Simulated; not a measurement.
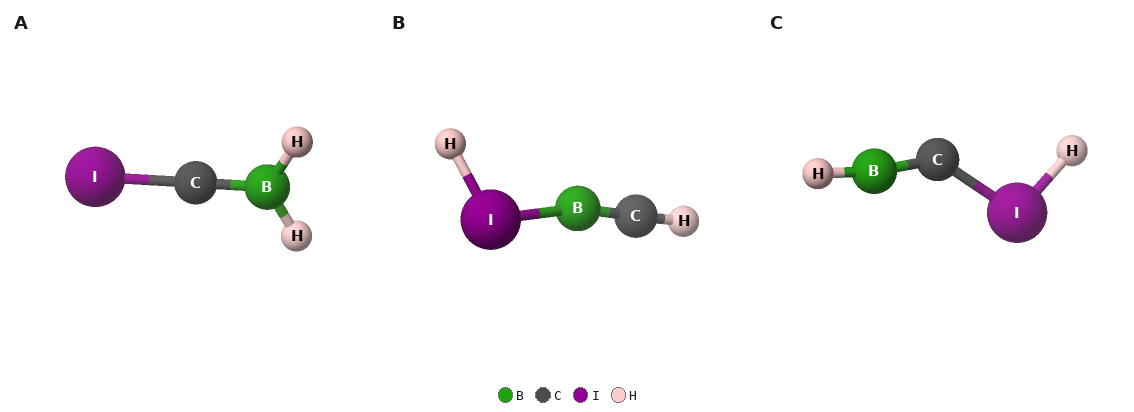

3 stationary structures of one formula. Geometries: PBE0-D4/def2-TZVP. Electronic energies: RHF-CCSD(T) (frozen core)/def2-TZVPP, without zero-point energy. No frequency run is at hand to confirm each as a minimum.

Rank them by energy, lowest first.

A is lowest; B lies 131.8 kJ/mol above it, C lies 169.8 kJ/mol above it (Cs).

Cost: 3 timed runs behind this (CCSD(T)/def2-TZVPP; inputs of 5 atoms) took 22 to 25 s of wall time each, on 2 threads of Arm Neoverse V1. The hosts were shared with other jobs. The program was a development build.
